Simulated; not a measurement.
# Geometry relaxation, with input and output: CHO₂

System: CHO₂, multiplicity 2.
Method: B3LYP/def2-SVP, UKS.

Figures and captions count atoms from 1; the log counts them from 0 in places.

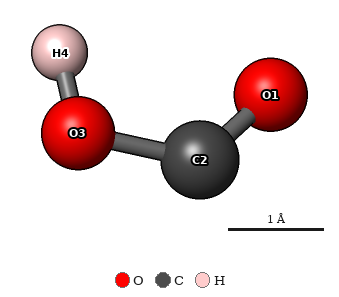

Fig. 1: The starting structure (ball-and-stick view, seen at a tilt; atoms are numbered from 1 in the order of the input). Bond lengths as drawn: C–O 1.19 to 1.34 Å and H–O 0.97 Å.

**Input file**
```yaml
crystal:
  periodic: [false, false, false]
  atoms:
    - {symbol: O, position_ang: [-0.387130, -0.425720, 1.205310]}
    - {symbol: C, position_ang: [-0.230880, -0.347230, 0.024010]}
    - {symbol: O, position_ang: [0.456980, 0.613310, -0.598030]}
    - {symbol: H, position_ang: [0.792790, 1.214660, 0.083770]}
basis:
  gaussian: {orbitals: def2-SVP}
magnetization: {spin_polarized: true, initial_magnetization: 1}
hamiltonian: {xc: {name: B3LYP}}
relax: {}
```

Launched with:
```bash
dft run in.yaml --threads 1 --pin off --max-ram 3480MiB --events-out events.jsonl --progress --plain --runs-dir runs
```

**Output**
```
The last accepted step is kept in runs//last_step.txt (removed where the run ends without a failure and the disk answers)
Functional definition: B3LYP
  name "B3LYP"
  parameter a0 = 0.2
  parameter ax = 0.72
  parameter ac = 0.81
  exchange = (1 - a0 - ax)*slater_x + ax*b88_x + a0*exact_x
  correlation = (1 - ac)*vwn_rpa_c + ac*lyp_c
500 factors; integrals over basis functions are off by at most 2.3e-4 eV
mean field evaluation 1: about -5137.7591 eV, gradient 3.4e1 eV
mean field evaluation 2: about -5128.5729 eV, gradient 6.1e1 eV
mean field evaluation 4: about -5141.5671 eV, gradient 3.3e0 eV
mean field evaluation 8: about -5141.6267 eV, gradient 4.1e-2 eV
mean field evaluation 16: about -5141.6268 eV, gradient 8.4e-5 eV
mean field -5141.62676647 eV, -188.9512985480 hartree, gradient 8.4e-5 eV, S^2 0.752787; 0 other end points of the search recorded, 0 dependent functions left out
the calculation of the forces begins
reference -5141.62690200 eV, -188.9513035287 hartree; 12, 11 occupied and 35, 36 virtual orbitals, 500 factors
relax step   1: F+E_penalty+E_count = -5141.62676647 eV  Δ(F+E_penalty+E_count) = +0.000e0 eV  max|allowed force component| = 9.467e-1 eV/Å  Δτ_max = 0.0000 Å  (27 SCF iters, accepted)
these checks for a lower state are left out or cut short: starts, cluster_reference, orbital_swaps, neighbouring_geometries, increment
500 factors; integrals over basis functions are off by at most 2.2e-4 eV
mean field -5141.65470784 eV, -188.9523253743 hartree, gradient 1.7e-5 eV, S^2 0.752727; 0 other end points of the search recorded, 0 dependent functions left out
the calculation of the forces begins
reference -5141.65484432 eV, -188.9523303900 hartree; 12, 11 occupied and 35, 36 virtual orbitals, 500 factors
relax step   2: F+E_penalty+E_count = -5141.65470784 eV  Δ(F+E_penalty+E_count) = -2.794e-2 eV  max|allowed force component| = 5.188e-1 eV/Å  Δτ_max = 0.0201 Å  (34 SCF iters, accepted)
these checks for a lower state are left out or cut short: starts, cluster_reference, orbital_swaps, neighbouring_geometries, increment
500 factors; integrals over basis functions are off by at most 2.1e-4 eV
mean field -5141.66847765 eV, -188.9528314054 hartree, gradient 2.6e-5 eV, S^2 0.752694; 0 other end points of the search recorded, 0 dependent functions left out
the calculation of the forces begins
reference -5141.66861568 eV, -188.9528364780 hartree; 12, 11 occupied and 35, 36 virtual orbitals, 500 factors
relax step   3: F+E_penalty+E_count = -5141.66847765 eV  Δ(F+E_penalty+E_count) = -1.377e-2 eV  max|allowed force component| = 1.520e-1 eV/Å  Δτ_max = 0.0330 Å  (32 SCF iters, accepted)
these checks for a lower state are left out or cut short: starts, cluster_reference, orbital_swaps, neighbouring_geometries, increment
500 factors; integrals over basis functions are off by at most 2.0e-4 eV
mean field evaluation 32: about -5141.6474 eV, gradient 2.9e-3 eV
mean field -5141.66589969 eV, -188.9527366672 hartree, gradient 1.2e-5 eV, S^2 0.752664; 0 other end points of the search recorded, 0 dependent functions left out
the calculation of the forces begins
reference -5141.66603805 eV, -188.9527417521 hartree; 12, 11 occupied and 35, 36 virtual orbitals, 500 factors
relax step   4: F+E_penalty+E_count = -5141.66589969 eV  Δ(F+E_penalty+E_count) = +2.578e-3 eV  max|allowed force component| = 4.870e-1 eV/Å  Δτ_max = 0.0110 Å  (34 SCF iters, rejected (line search))
these checks for a lower state are left out or cut short: starts, cluster_reference, orbital_swaps, neighbouring_geometries, increment
500 factors; integrals over basis functions are off by at most 2.0e-4 eV
mean field -5141.66887731 eV, -188.9528460926 hartree, gradient 1.7e-5 eV, S^2 0.752690; 0 other end points of the search recorded, 0 dependent functions left out
the calculation of the forces begins
reference -5141.66901552 eV, -188.9528511719 hartree; 12, 11 occupied and 35, 36 virtual orbitals, 500 factors
relax step   5: F+E_penalty+E_count = -5141.66887731 eV  Δ(F+E_penalty+E_count) = -3.997e-4 eV  max|allowed force component| = 1.235e-2 eV/Å  Δτ_max = 0.0054 Å  (26 SCF iters, accepted)
these checks for a lower state are left out or cut short: starts, cluster_reference, orbital_swaps, neighbouring_geometries, increment
500 factors; integrals over basis functions are off by at most 2.0e-4 eV
mean field -5141.66889675 eV, -188.9528468072 hartree, gradient 5.7e-5 eV, S^2 0.752691; 0 other end points of the search recorded, 0 dependent functions left out
the calculation of the forces begins
reference -5141.66903503 eV, -188.9528518889 hartree; 12, 11 occupied and 35, 36 virtual orbitals, 500 factors
relax step   6: F+E_penalty+E_count = -5141.66889675 eV  Δ(F+E_penalty+E_count) = -1.944e-5 eV  max|allowed force component| = 1.588e-3 eV/Å  Δτ_max = 0.0020 Å  (22 SCF iters, accepted)
500 factors; integrals over basis functions are off by at most 2.0e-4 eV
mean field evaluation 64: about -5141.6689 eV, gradient 7.5e-5 eV
```

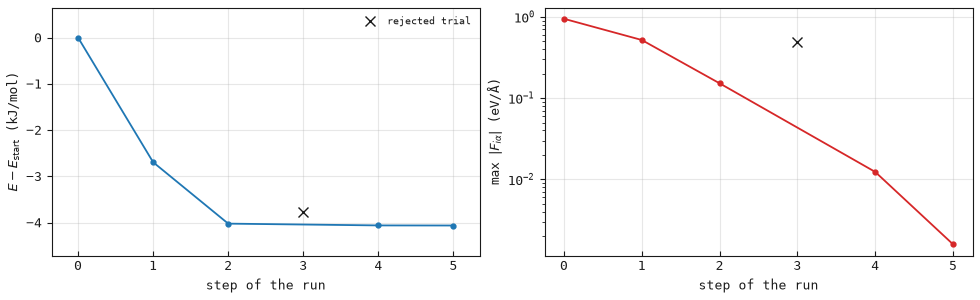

Fig. 2: Progress of the relaxation, step by step (the first geometry is step 0 here and step 1 in the log).

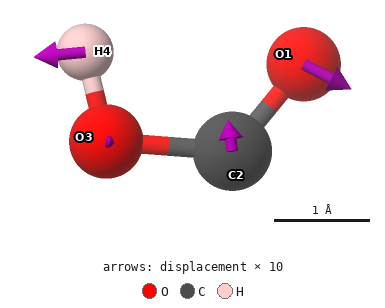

Fig. 3: The starting structure with the displacements as pink arrows, magnified 10 times (ball-and-stick view, seen at a tilt). The two geometries are laid on each other by the best rigid fit. Over 5 geometry steps the energy falls by 4.07 kJ/mol. The largest force component goes from 0.95 to 0.0016 eV/Å. The line search rejected the trial step at point 3 (counted from 0) and went back. The atom that moves furthest after the best rigid fit is O1 (0.057 Å). Largest moves by element: O 0.057 Å, H 0.055 Å, C 0.034 Å. Among the contacts that change: C2–O3 1.335 → 1.320 Å, O3–H4 0.969 → 0.982 Å, O1–C2 1.194 → 1.186 Å. Among the angles that change: O1–C2–O3 125.1° → 130.5°, C2–O3–H4 107.3° → 109.5°. (Atoms are counted from 1 in the order of the input.)

```
mean field -5141.66889675 eV, -188.9528468072 hartree, gradient 5.7e-5 eV, S^2 0.752691; 1 other end points of the search recorded, 0 dependent functions left out
the calculation of the forces begins
reference -5141.66903503 eV, -188.9528518889 hartree; 12, 11 occupied and 35, 36 virtual orbitals, 500 factors
Total energy: -5141.66903503 eV, -188.9528518889 hartree
Atom 0 at    -0.418689    -0.473005     1.209881 Å, force    -0.000405    -0.000403     0.001588 eV/Å
Atom 1 at    -0.220567    -0.328122     0.049789 Å, force    -0.000981    -0.001553    -0.000484 eV/Å
Atom 2 at     0.452207     0.606515    -0.594751 Å, force     0.000671     0.000817    -0.001499 eV/Å
Atom 3 at     0.818809     1.249632     0.050141 Å, force     0.000715     0.001139     0.000395 eV/Å
Dipole moment:     0.238073     0.356719    -0.034688 e Å
```

**Trajectory as extended XYZ (Å, eV, eV/Å), 6 frames, from step=1 to step=6**
```
4
Properties=species:S:1:pos:R:3:forces:R:3 step=1 energy=-5141.62677
O    -0.3871   -0.4257    1.2053   -0.2438  -0.4588  -0.6611
C    -0.2309   -0.3472    0.0240    0.5003   0.8865   0.9467
O     0.4570    0.6133   -0.5980   -0.4503  -0.7605  -0.5738
H     0.7928    1.2147    0.0838    0.1938   0.3329   0.2883
4
Properties=species:S:1:pos:R:3:forces:R:3 step=2 energy=-5141.65471
O    -0.3982   -0.4424    1.2065   -0.1510  -0.2618  -0.2429
C    -0.2263   -0.3388    0.0349    0.3114   0.5188   0.3437
O     0.4554    0.6106   -0.6008   -0.2615  -0.4183  -0.1595
H     0.8009    1.2256    0.0744    0.1011   0.1613   0.0587
4
Properties=species:S:1:pos:R:3:forces:R:3 step=3 energy=-5141.66848
O    -0.4165   -0.4696    1.2106    0.0264   0.0197  -0.1520
C    -0.2200   -0.3275    0.0482   -0.0240  -0.0219   0.1091
O     0.4530    0.6072   -0.5981   -0.0279  -0.0329   0.0703
H     0.8153    1.2448    0.0544    0.0255   0.0351  -0.0274
4
Properties=species:S:1:pos:R:3:forces:R:3 step=4 energy=-5141.66590 accepted=F
O    -0.4168   -0.4707    1.2053   -0.1201  -0.1169   0.4870
C    -0.2202   -0.3276    0.0494   -0.0318  -0.0814  -0.2466
O     0.4500    0.6041   -0.5879    0.1099   0.1169  -0.3705
H     0.8188    1.2493    0.0484    0.0420   0.0813   0.1301
4
Properties=species:S:1:pos:R:3:forces:R:3 step=5 energy=-5141.66888
O    -0.4178   -0.4717    1.2097   -0.0041  -0.0062   0.0000
C    -0.2206   -0.3282    0.0493   -0.0005  -0.0003   0.0032
O     0.4522    0.6065   -0.5954    0.0029   0.0056   0.0092
H     0.8179    1.2485    0.0514    0.0017   0.0009  -0.0123
4
Properties=species:S:1:pos:R:3:forces:R:3 step=6 energy=-5141.66890
O    -0.4187   -0.4730    1.2099   -0.0004  -0.0004   0.0016
C    -0.2206   -0.3281    0.0498   -0.0010  -0.0016  -0.0005
O     0.4522    0.6065   -0.5948    0.0007   0.0008  -0.0015
H     0.8188    1.2496    0.0501    0.0007   0.0011   0.0004
```

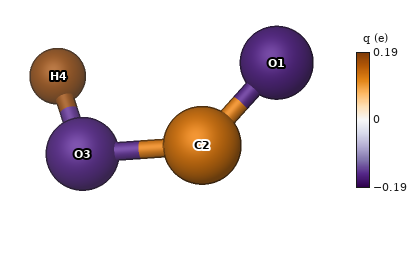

Fig. 4: Mulliken charges, as the colour of each atom (ball-and-stick view, seen at a tilt; atoms are numbered from 1 in the order of the input). By element: O −0.16 to −0.15, C +0.13 and H +0.18 e.

**Key numbers**

```tsv
quantity	value
outcome	converged
total energy	−188.952852 hartree
basis functions	47
largest force	0.002 eV/Å
⟨S²⟩	0.753
SCF solution under orbital rotations	stable
dipole moment	2.07 D
hardware	1 thread of Arm Neoverse V2, 24 GiB of memory available, shared host
wall time	9.6 s
peak memory	0.11 GiB
```
